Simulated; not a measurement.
**linear Pt chain: one bond drawn out**

How fast does the current decay across a gap in a linear Pt chain?

Main program and level: unnamed code; DFT revPBE, plane waves, PAW; relaxation of a chain's period, in the first sound run; inputs show where later runs differ.

### 1. Set-up

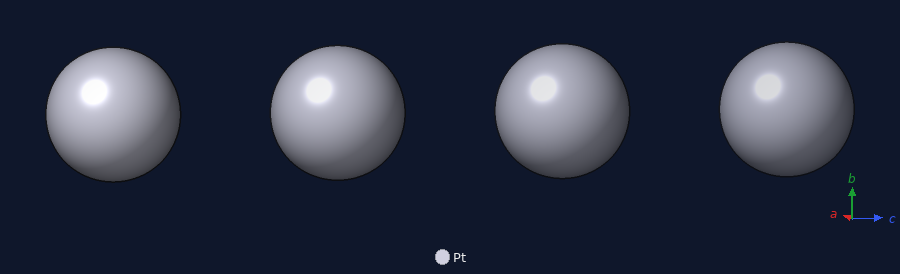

The starting structure, seen from the side, with the c axis across the page (platinum light grey). 1×1×3 cells are drawn. Some periodic images of atoms are drawn too.

The cell holds 1 atom: 1 Pt. Its edges and angles: a = 7.500 Å, b = 7.500 Å, c = 2.530 Å, α = 90.0°, β = 90.0°, γ = 90.0°. Vacuum lies along a and b. The structure's axis is c.

### 2. The relaxed wire

Band widths follow the bond lengths, so the chain is relaxed first. The atoms and the third cell vector are free; the box across stays fixed as vacuum. Moments are seeded so that a magnetic state can form if it lies lower. A Fermi-Dirac smearing is set since the result may be a metal. The pressure printed is a third of the stress's trace over the whole box, vacuum included; only the stress along the axis is relaxed.

File input.yaml:

```yaml
crystal:
  lattice:
    - [7.5, 0.0, 0.0]
    - [0.0, 7.5, 0.0]
    - [0.0, 0.0, 2.5296]
  atoms:
    - { symbol: Pt, position: [0.5, 0.5, 0.0], spin: 0.6 }
magnetization:
  spin_polarized: true
kpoints:
  mp_grid: { grid: [1, 1, 32] }
scf:
  occupations: { method: fermi_dirac, width: 0.05 }
hamiltonian:
  xc: revpbe
relax:
  cell: { fix: [a, b, alpha, beta, gamma] }
  max_steps: 60
```

Started as:

```bash
> dft run input.yaml --threads 4 --pin off --max-ram 8192MiB --backend cpu --events-out ev --progress --plain --runs-dir out
```

Numbers of over 12 decimals in the logs are rounded to 6 here.

The log of the run:

```text
Engine: dft, x86_64-unknown-linux-gnu
Pseudopotentials: kind: paw
Pseudopotential: Pt, paw, valence charge 18, recommended cutoff 420 eV (normal), Pt.paw
Functional definition: revPBE
  parameter kappa = 1.245
  parameter beta = 0.066725
  exchange = pbe_x(kappa = kappa, mu = beta*pi^2/3)
  correlation = pbe_c(beta = beta)
Crystal: 1 atoms, lattice volume = 142.290 Å³
Basis set: ecut = 420 eV, 2777 PW (Γ), exchange–correlation on 108×108×36 points (8 copies of the dense FFT grid, shifted against one another)
Bands: 14, of which v1, the nominal top of the filled ones, is band 9 counted from 1 (8 counted from 0)
Symmetry: 16 space group operations
Space group: P4/mmm (ITA 123), of the structure as read, at distance tolerance 5.2e-5 Å
Magnetic group: BNS 123.339 (UNI 999), of the structure as read, at distance tolerance 5.2e-5 Å
k-points: 17 of 32
Non-local potential: Pt, projectors of the file, l = 0: 3, l = 1: 2, l = 2: 2, l = 3: 1
PAW form: soft (Blöchl's): semilocal exchange-correlation on the pseudo side does not see the compensation charge
PAW frozen core: Pt, regenerated for the run's functional, and the local potential with it (the file was generated under x = pbe(κ = 0.804, μ = 0.219515), c = pbe(β = 0.066725))
PAW one-centre angular grid: Pt, 590 points (default); XC on 64 Gauss nodes
Initial density: superposition of atomic densities (neutral atoms: chi_scale 0, normalization atom)
Starting moments: Σ|m| = 0.6 μB on 1 of 1 site
Initial wavefunctions: pseudopotential atomic-orbital guess
Functional: x = revpbe(κ = 1.245, μ = 0.219515), c = pbe(β = 0.066725)
iter 1 solved again at ethr=2.54e-3 eV; its pass at ethr=3.10e-3 eV (dr2=4.57e-1 eV) is discarded
SCF iter   1: F=—  HF=-12530.116229 eV  |F-HF|=—  |Δ(HF+E_count)|=         —  Δρ=1.16e-2 (↑1.10e-2 ↓1.16e-2)  dr2=4.58e-1  dr2_m=7.00e-3  M=0.566 μB ∫|m|=0.567 μB  β_m=0.30  ethr=2.54e-3  ⟨swp⟩=1.0  Hψ=3049  notcnv=0
Mixer restart at iter 1: flushing history
preconditioner: auto → LDOS  [metal: Δε(μ)=0.101 eV  Ē_g=7.370 eV  σ=0.050 eV  W_gap=0.45  n_scr=20 (ndim 8)  ℏωp=9.8 eV  f_vac=0.709  D(μ)=3.48/eV (n_scr^D=20)]
spin=Collinear: LDOS preconditioning applied to the charge; magnetization (m = ρ↑ − ρ↓) channel mixes plain (no charge-response kernel on spin).
SCF iter   2: F=—  HF=-12530.167495 eV  |F-HF|=—  |Δ(HF+E_count)|=   5.13e-2  Δρ=7.45e-3 (↑6.73e-3 ↓7.45e-3)  dr2=1.47e-1  dr2_m=4.91e-3  M=0.542 μB ∫|m|=0.543 μB  β_m=0.51  ethr=2.54e-3  ⟨swp⟩=2.0  Hψ=631  notcnv=0
SCF iter   3: F=—  HF=-12530.303519 eV  |F-HF|=—  |Δ(HF+E_count)|=         —  Δρ=4.92e-3 (↑4.42e-3 ↓4.92e-3)  dr2=7.66e-3  dr2_m=2.28e-2  M=0.291 μB ∫|m|=0.291 μB  β_m=0.51  ethr=8.18e-4  ⟨swp⟩=2.4  Hψ=1006  notcnv=0
Mixer restart at iter 3: flushing history
SCF iter   4: F=—  HF=-12530.316990 eV  |F-HF|=—  |Δ(HF+E_count)|=   1.35e-2  Δρ=3.42e-3 (↑3.42e-3 ↓3.20e-3)  dr2=2.00e-3  dr2_m=1.26e-2  M=0.229 μB ∫|m|=0.229 μB  β_m=0.72  ethr=4.26e-5  ⟨swp⟩=2.8  Hψ=968  notcnv=0  defer=9
SCF iter   5: F=—  HF=-12530.326172 eV  |F-HF|=—  |Δ(HF+E_count)|=   9.18e-3  Δρ=1.07e-3 (↑6.50e-4 ↓1.07e-3)  dr2=7.01e-4  dr2_m=7.61e-4  M=0.103 μB ∫|m|=0.103 μB  β_m=0.76  ethr=1.11e-5  ⟨swp⟩=2.0  Hψ=950  notcnv=0  defer=10
SCF iter   6: F=—  HF=-12530.326245 eV  |F-HF|=—  |Δ(HF+E_count)|=   7.34e-5  Δρ=5.67e-4 (↑3.95e-4 ↓5.67e-4)  dr2=2.99e-5  dr2_m=2.85e-4  M=0.064 μB ∫|m|=0.064 μB  β_m=0.88  ethr=3.89e-6  ⟨swp⟩=2.0  Hψ=840  notcnv=0  defer=10
SCF iter   7: F=—  HF=-12530.326602 eV  |F-HF|=—  |Δ(HF+E_count)|=   3.57e-4  Δρ=1.72e-4 (↑1.27e-4 ↓1.72e-4)  dr2=1.81e-5  dr2_m=2.29e-5  M=0.020 μB ∫|m|=0.020 μB  β_m=0.90  ethr=1.66e-7  ⟨swp⟩=2.0  Hψ=916  notcnv=0  defer=10
SCF iter   8: F=—  HF=-12530.326580 eV  |F-HF|=—  |Δ(HF+E_count)|=   2.17e-5  Δρ=4.83e-5 (↑3.74e-5 ↓4.83e-5)  dr2=1.15e-6  dr2_m=1.83e-6  M=0.007 μB ∫|m|=0.007 μB  β_m=0.95  ethr=1.01e-7  ⟨swp⟩=2.0  Hψ=824  notcnv=0  defer=10
SCF iter   9: F=—  HF=-12530.326588 eV  |F-HF|=—  |Δ(HF+E_count)|=   7.97e-6  Δρ=1.73e-5 (↑1.17e-5 ↓1.73e-5)  dr2=1.85e-7  dr2_m=1.81e-7  M=0.002 μB ∫|m|=0.002 μB  β_m=0.96  ethr=6.40e-9  ⟨swp⟩=2.5  Hψ=973  notcnv=0  defer=10
SCF iter  10: F=—  HF=-12530.326588 eV  |F-HF|=—  |Δ(HF+E_count)|=   3.46e-7  Δρ=3.68e-6 (↑3.68e-6 ↓1.90e-6)  dr2=8.23e-9  dr2_m=8.25e-9  M=0.000 μB ∫|m|=0.000 μB  β_m=0.98  ethr=1.03e-9  ⟨swp⟩=2.0  Hψ=755  notcnv=0  defer=10
SCF iter  11: F=—  HF=-12530.326588 eV  |F-HF|=—  |Δ(HF+E_count)|=   7.87e-9  Δρ=3.60e-7 (↑3.45e-7 ↓3.60e-7)  dr2=4.35e-10  dr2_m=1.20e-10  M=0.000 μB ∫|m|=0.000 μB  β_m=0.99  ethr=4.57e-11  ⟨swp⟩=2.1  Hψ=793  notcnv=0  defer=10
SCF iter  12: F=-12530.326588 eV  HF=-12530.326588 eV  |F-HF|=1.09e-11  |Δ(HF+E_count)|=  2.26e-10  Δρ=7.91e-8 (↑7.91e-8 ↓5.75e-8)  dr2=4.61e-12  dr2_m=3.90e-12  M=0.000 μB ∫|m|=0.000 μB  ethr=2.42e-12  ⟨swp⟩=1.0  Hψ=1302  notcnv=0
WARN: the starting moments were not kept: the SCF closed with an absolute magnetisation of 7.9e-6 μB, where they sum to 0.6 μB in size (1 site). That is at most 0.1 of that sum. Measured as dr2_m measures the in/out step, that magnetisation stands 2.2e-11 eV from none, at or under the dr2_threshold of 1.0e-7 eV: it is no larger than a step whose dr2_m would equal this threshold. The system may hold no moment; this SC [...]
SCF 1 converged in 12 iterations: F = -12530.326588 eV  dr2 = 4.61e-12
  greatest PAW one-centre occupation: 1.000 electrons in one spin orbital (limit 2), on the Pt atom at site 0 (counted from 0), in its partial waves of l = 0
relax step   1: F+E_penalty+E_count = -12530.32658823 eV  Δ(F+E_penalty+E_count) = +0.000e0 eV  max|allowed force component| = 0.000e0 eV/Å  Δτ_max = 0.0000 Å  P = -1.757 GPa  Ω = 142.290 Å³  fix = [a, b, alpha, beta, gamma]  reactions: a -0.101, b -0.101 GPa  (12 SCF iters, dr2 threshold 1.00e-7 eV, accepted)
Crystal: 1 atoms, lattice volume = 135.353 Å³
Basis set: ecut = 420 eV, 2625 PW (Γ), exchange–correlation on 108×108×36 points (8 copies of the dense FFT grid, shifted against one another)
Initial density: handed on by an earlier stage of this run
Starting moments: Σ|m| = 0.6 μB on 1 of 1 site; this step starts from the density that it was given
Initial wavefunctions: those handed on with the density
iter 1 solved again at ethr=2.75e-5 eV; its pass at ethr=3.10e-3 eV (dr2=4.94e-3 eV) is discarded
SCF iter   1: F=—  HF=-12530.487740 eV  |F-HF|=—  |Δ(HF+E_count)|=         —  Δρ=1.54e-3 (↑1.54e-3 ↓1.14e-3)  dr2=4.83e-3  dr2_m=1.08e-4  M=0.022 μB ∫|m|=0.022 μB  β_m=0.65  ethr=2.75e-5  ⟨swp⟩=1.7  Hψ=3394  notcnv=0
[...]
iter 6 did not close the SCF: its close was put off for a magnetic moment that had not settled (scf_convergence_deferred on its scf_iter line)
SCF iter   6: F=-12530.494715 eV  HF=-12530.494715 eV  |F-HF|=1.33e-8  |Δ(HF+E_count)|=   7.22e-8  Δρ=1.26e-6 (↑1.02e-6 ↓1.26e-6)  dr2=9.95e-10  dr2_m=1.16e-9  M=0.000 μB ∫|m|=0.000 μB  β_m=0.92  ethr=5.56e-10  ⟨swp⟩=2.1  Hψ=1711  notcnv=0
SCF iter   7: F=-12530.494715 eV  HF=-12530.494715 eV  |F-HF|=2.20e-10  |Δ(HF+E_count)|=   1.48e-8  Δρ=1.84e-7 (↑1.84e-7 ↓1.53e-7)  dr2=2.94e-11  dr2_m=1.64e-11  M=0.000 μB ∫|m|=0.000 μB  ethr=5.53e-12  ⟨swp⟩=1.1  Hψ=1300  notcnv=0
the starting moments were not kept: the SCF closed with an absolute magnetisation of 7.1e-6 μB, where they sum to 0.6 μB in size (1 site). That is at most 0.1 of that sum. Measured as dr2_m measures the in/out step, that magnetisation stands 2.1e-11 eV from none, at or under the dr2_threshold of 1.0e-7 eV: it is no larger than a step whose dr2_m would equal this threshold.
SCF 3 converged in 7 iterations: F = -12530.494715 eV  dr2 = 2.94e-11
relax step   3: F+E_penalty+E_count = -12530.49471533 eV  Δ(F+E_penalty+E_count) = -8.897e-3 eV  max|allowed force component| = 0.000e0 eV/Å  Δτ_max = 0.0000 Å  P = +0.380 GPa  Ω = 131.425 Å³  energy of the carried Pulay correction = +1.362e-3 eV  fix = [a, b, alpha, beta, gamma]  reactions: a -0.102, b -0.102 GPa  (7 SCF iters, dr2 threshold 1.00e-7 eV, accepted)
[...]
relax step   4: F+E_penalty+E_count = -12530.50052607 eV  Δ(F+E_penalty+E_count) = -5.811e-3 eV  max|allowed force component| = 0.000e0 eV/Å  Δτ_max = 0.0000 Å  P = -0.117 GPa  Ω = 133.087 Å³  energy of the carried Pulay correction = +1.153e-3 eV  fix = [a, b, alpha, beta, gamma]  reactions: a -0.103, b -0.103 GPa  (7 SCF iters, dr2 threshold 1.00e-7 eV, accepted)
[...]
relax step   5: F+E_penalty+E_count = -12530.50062570 eV  Δ(F+E_penalty+E_count) = -9.963e-5 eV  max|allowed force component| = 0.000e0 eV/Å  Δτ_max = 0.0000 Å  P = -0.070 GPa  Ω = 132.919 Å³  energy of the carried Pulay correction = +1.174e-3 eV  fix = [a, b, alpha, beta, gamma]  reactions: a -0.102, b -0.102 GPa  (5 SCF iters, dr2 threshold 5.24e-8 eV, accepted)
Basis set: ecut = 420 eV, 2583 PW (Γ), exchange–correlation on 108×108×32 points (8 copies of the dense FFT grid, shifted against one another)
Initial wavefunctions: pseudopotential atomic-orbital guess (no wavefunctions were taken with the density)
iter 1 solved again at ethr=5.07e-7 eV; its pass at ethr=3.10e-3 eV (dr2=9.13e-5 eV) is discarded
SCF iter   1: F=—  HF=-12530.499321 eV  |F-HF|=—  |Δ(HF+E_count)|=         —  Δρ=7.71e-5 (↑7.71e-5 ↓7.71e-5)  dr2=6.18e-6  dr2_m=2.23e-11  M=0.000 μB ∫|m|=0.000 μB  β_m=0.65  ethr=5.07e-7  ⟨swp⟩=3.0  Hψ=3802  notcnv=0
preconditioner: auto → LDOS  [metal: Δε(μ)=0.087 eV  Ē_g=8.182 eV  σ=0.050 eV  W_gap=0.39  n_scr=8 (ndim 8)  ℏωp=10.2 eV  f_vac=0.713  D(μ)=1.58/eV (n_scr^D=8)]
spin=Collinear: LDOS preconditioning applied to the charge; magnetization (m = ρ↑ − ρ↓) channel mixes plain (no charge-response kernel on spin).
SCF iter   2: F=—  HF=-12530.499325 eV  |F-HF|=—  |Δ(HF+E_count)|=   4.33e-6  Δρ=2.49e-5 (↑2.49e-5 ↓2.49e-5)  dr2=4.62e-7  dr2_m=6.79e-12  M=0.000 μB ∫|m|=0.000 μB  β_m=0.57  ethr=3.43e-8  ⟨swp⟩=2.4  Hψ=826  notcnv=0
SCF iter   3: F=—  HF=-12530.499326 eV  |F-HF|=—  |Δ(HF+E_count)|=   4.60e-7  Δρ=6.47e-6 (↑6.46e-6 ↓6.47e-6)  dr2=4.19e-8  dr2_m=1.65e-12  M=0.000 μB ∫|m|=0.000 μB  β_m=0.70  ethr=2.56e-9  ⟨swp⟩=2.2  Hψ=652  notcnv=0
SCF iter   4: F=—  HF=-12530.499326 eV  |F-HF|=—  |Δ(HF+E_count)|=   2.75e-7  Δρ=1.08e-6 (↑1.08e-6 ↓1.08e-6)  dr2=2.05e-9  dr2_m=2.37e-13  M=0.000 μB ∫|m|=0.000 μB  β_m=0.72  ethr=2.33e-10  ⟨swp⟩=2.0  Hψ=776  notcnv=0
SCF iter   5: F=—  HF=-12530.499326 eV  |F-HF|=—  |Δ(HF+E_count)|=   1.52e-8  Δρ=2.51e-7 (↑2.51e-7 ↓2.45e-7)  dr2=1.83e-10  dr2_m=4.65e-14  M=0.000 μB ∫|m|=0.000 μB  β_m=0.64  ethr=1.14e-11  ⟨swp⟩=2.2  Hψ=714  notcnv=0
SCF iter   6: F=—  HF=-12530.499326 eV  |F-HF|=—  |Δ(HF+E_count)|=   5.18e-8  Δρ=5.22e-8 (↑5.22e-8 ↓5.01e-8)  dr2=4.35e-12  dr2_m=9.75e-15  M=0.000 μB ∫|m|=0.000 μB  β_m=0.73  ethr=1.02e-12  ⟨swp⟩=2.2  Hψ=756  notcnv=0
SCF iter   7: F=-12530.499326 eV  HF=-12530.499326 eV  |F-HF|=1.82e-12  |Δ(HF+E_count)|=    0.00e0  Δρ=1.06e-8 (↑9.66e-9 ↓1.06e-8)  dr2=2.62e-13  dr2_m=6.11e-16  M=0.000 μB ∫|m|=0.000 μB  ethr=1.00e-12  ⟨swp⟩=4.0  Hψ=1872  notcnv=0
the starting moments were not kept: the SCF closed with an absolute magnetisation of 4.6e-8 μB, where they sum to 0.6 μB in size (1 site). That is at most 0.1 of that sum. Measured as dr2_m measures the in/out step, that magnetisation stands 9.3e-16 eV from none, at or under the dr2_threshold of 1.0e-11 eV: it is no larger than a step whose dr2_m would equal this threshold.
SCF 6 converged in 7 iterations: F = -12530.499326 eV  dr2 = 2.62e-13
relax step   6: F+E_penalty+E_count = -12530.49932602 eV  Δ(F+E_penalty+E_count) = +1.300e-3 eV  max|allowed force component| = 0.000e0 eV/Å  Δτ_max = 0.0000 Å  P = -0.069 GPa  Ω = 132.919 Å³  fix = [a, b, alpha, beta, gamma]  reactions: a -0.101, b -0.101 GPa  stress off target by 4.17e-3 GPa on what of the cell is left free  SCF on the basis re-selected at this cell (its energy is not comparable with the rows above)  (7 SCF iters)
basis re-selected at this cell: Δ(F+E_penalty+E_count) = +1.300e-3 eV, ΔP = +0.001 GPa vs the last step (what re-selecting the basis moved, of the pressure what is left beyond the Pulay correction that the steps carried, after the strain that the cell walked since its last selection, with what the two solves' SCF thresholds leave and, on support functions, any second-order correction that the steps lacked; it is no measure of the basis error at this ecutwfc). The dense FFT grid was sized anew with the basis: this SCF ran on 54×54×16 points, the steps before it on 54×54×18, so part of this shift can come from that change (see relax.cell in the input reference). [rest of the remark cut]
SCF converged after 7 iterations
Magnetization: 0.0000 μB (9.0000 up, 9.0000 down)
Absolute magnetization: 0.0000 μB (∫|ρ↑−ρ↓|, with the PAW one-centre terms)
Spin contamination: 0.0000 ħ² per cell (⟨S²⟩ above its minimum at these occupations)
Per-site moments (μB) at R_I (Å): [(3.3490336705955684e-8, 0.974736)]
Free energy (F): -12530.499326 eV
Harris-Foulkes:  -12530.499326 eV  (|F-HF|=1.82e-12)
Internal energy: -12530.486659 eV  (E = F + TS)
E sigma→0 (E₀):  -12530.492993 eV
Entropy (-TS):   -0.012667 eV (-12.667 meV/atom)
Fermi energy:    -2.735796 eV
--- Per-component energies (eV) ---
  E_band       = -573.917375
  E_kinetic    = 636.585558
  E_local      = -5393.469891  (includes V_loc(G=0)·N_el)
  E_nonlocal   = 201.297823
  E_hartree    = 2285.564399
  E_xc         = -259.457011
  E_vxc        = -298.819730  (∫ρ·V_xc dr)
  E_paw        = -9464.948438  (= ΣΔE_a)
  E_vpaw       = -290.640114  (= ΣTr[D̂ρ^β])
  E_aug_tail   = 0.000202  (compensation charges beyond the density's cutoff)
  E_ewald      = -536.032288
  E_core_change = -0.027013  (= ΣΔE_core)
  E_smearing   = -0.012667  (= −TS)
  E_closure    = -0.000000  (closes the sum)
  Σ components = -12530.499326   (vs F -12530.499326, Δ=0.00e0)
--- Forces (eV/Å), atoms counted from 1 ---
  atom   1  Pt     0.00000000    -0.00000000     0.00000000
  max |Σ_I F_I| component: 2.52e-29 eV/Å
--- Stress (GPa, compression-positive) ---
       -0.101121       0.000000       0.000000
        0.000000      -0.101121       0.000000
        0.000000       0.000000      -0.004168
  P = ⅓ Tr σ = -0.0688 GPa (-0.688 kbar)
--- Relaxed structure (5 steps of the walk, 5 accepted, 1 SCFs on fresh bases) ---
  F+E_penalty+E_count = -12530.49932602 eV   max|allowed force component| = 0.000e0 eV/Å   (the final SCF, on the basis selected at the relaxed cell)
  cell:  # Å, volume = 132.9186 Å³
    - [7.5, 0.0, 0.0]
    - [0.0, 7.5, 0.0]
    - [0.0, 0.0, 2.362997]
  atoms:
    - { symbol: Pt, position: [0.5, 0.5, 0.0] }
```

It took 21 s on 4 threads of AMD EPYC 7571, shared host; peak memory 0.49 GiB; 71 s of CPU time.

Relaxation path:

| step | energy less that of the first step (eV) | largest force component (eV/Å) | pressure (GPa) | volume (Å³) |
| --- | --- | --- | --- | --- |
| 1 | 0.0000 | 0.0000 | -1.76 | 142.29 |
| 2 | -0.1592 | 0.0000 | -0.68 | 135.35 |
| 3 | -0.1681 | 0.0000 | 0.38 | 131.43 |
| 4 | -0.1739 | 0.0000 | -0.12 | 133.09 |
| 5 | -0.1740 | 0.0000 | -0.07 | 132.92 |
| 6* | -0.1727 | 0.0000 | -0.07 | 132.92 |

Relaxation steps marked * repeat the geometry before them on a plane-wave basis chosen anew for their cell, so energy and pressure can jump there.

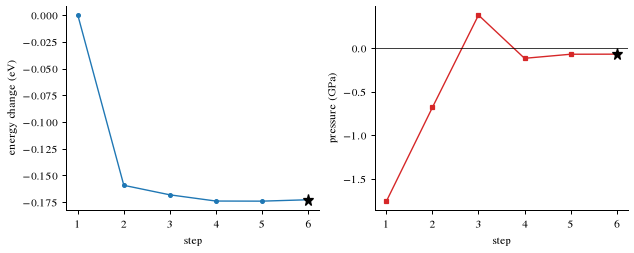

Energy and pressure along the relaxation. Stars mark steps on a basis chosen anew.

| cell as run | before | after | change |
| --- | --- | --- | --- |
| c (Å) | 2.530 | 2.363 | -6.6 % |

Final coordinates:

```cif
data_structure
_symmetry_space_group_name_H-M 'P 1'
_symmetry_Int_Tables_number 1
_cell_length_a 7.5000
_cell_length_b 7.5000
_cell_length_c 2.3630
_cell_angle_alpha 90.000
_cell_angle_beta 90.000
_cell_angle_gamma 90.000
_cell_volume 132.92
loop_
_atom_site_label
_atom_site_type_symbol
_atom_site_fract_x
_atom_site_fract_y
_atom_site_fract_z
_atom_site_occupancy
Pt1 Pt 0.50000 0.50000 0.00000 1
```

Numbers from this step:

```yaml
energy_at_zero_smearing: -12530.4930 eV
cell_length_along_the_wire: 2.363 Å
```

The cell's length comes to 2.363 Å with no moment.

(Part 1 of 4 ends here.)

[Logs are printed without paths, hosts, clocks, repeated set-up lines and the standing remarks that a program may print on its own settings, such as how far it seeks lower states.]

[Hosts, paths, dates, database ids (printed as entryN), source tags and the programs' standing remarks are cut or masked in the printed files.]
